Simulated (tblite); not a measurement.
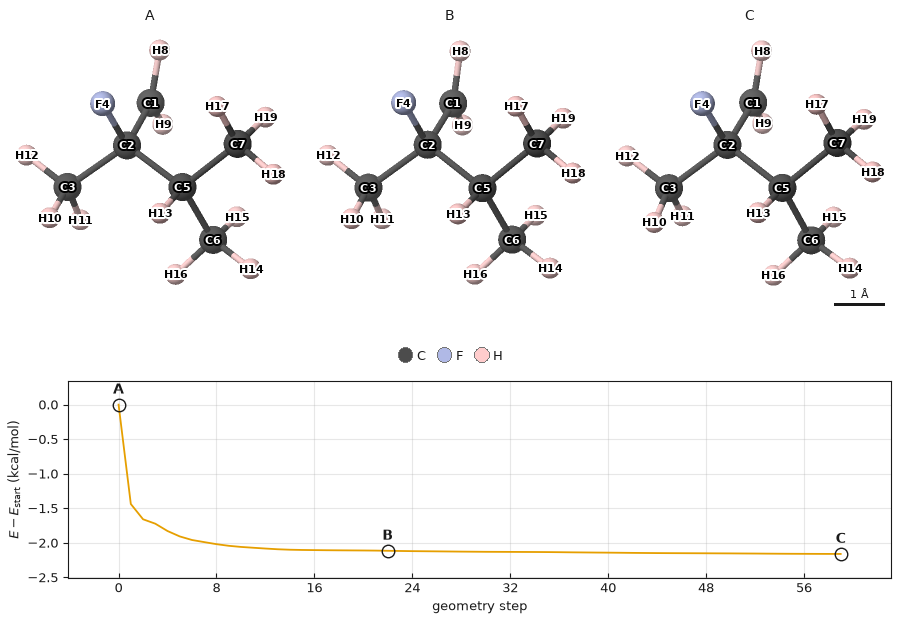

Frames of a relaxation of C6H12F (multiplicity 2), marked on the history of the run. Style: ball-and-stick. Shown at a tilt.

All numbers below come from GFN2-xTB geometry optimisation, gas phase in tblite 0.8.0. 

Describe the path.

Answer. After 59 geometry steps the energy has fallen by 2.16 kcal/mol. The atom that moves furthest after the best rigid fit is H10 (0.14 Å). By element the largest moves are H 0.14 Å, C 0.07 Å, F 0.03 Å. Among the contacts that change: C1–C2 1.507 → 1.468 Å, C2–F4 1.374 → 1.401 Å, C2–C5 1.537 → 1.563 Å, C1–H8 1.091 → 1.071 Å. Bond angles that change, for instance: C1–C2–C3 108.7° → 111.9°, C7–C5–H13 105.6° → 108.6°, C2–C5–C7 112.4° → 109.9°. From step 0 to 22: H19 moves most (0.07 Å), energy −2.11 kcal/mol. From step 22 to 59: H10 moves most (0.11 Å), energy −0.05 kcal/mol.

| step | E − E(0), kcal/mol |
| --- | --- |
| 0 | 0.00 |
| 1 | -1.44 |
| 2 | -1.66 |
| 3 | -1.72 |
| 4 | -1.83 |
| 5 | -1.91 |
| 6 | -1.96 |
| 7 | -1.99 |
| 8 | -2.02 |
| 9 | -2.04 |
| 10 | -2.06 |
| 13 | -2.09 |
| 15 | -2.10 |
| 18 | -2.11 |
| 20 | -2.11 |
| 23 | -2.12 |
| 25 | -2.12 |
| 28 | -2.13 |
| 31 | -2.13 |
| 33 | -2.13 |
| 36 | -2.13 |
| 38 | -2.14 |
| 41 | -2.14 |
| 44 | -2.15 |
| 46 | -2.15 |
| 49 | -2.15 |
| 51 | -2.15 |
| 54 | -2.16 |
| 56 | -2.16 |
| 59 | -2.16 |

The GFN2-xTB geometry optimisation behind this (19 atoms in its input) took 0.27 s of wall time on one thread of Arm Neoverse V2, with a peak memory of 0.18 GiB. The host was shared with other jobs, which can slow a run.
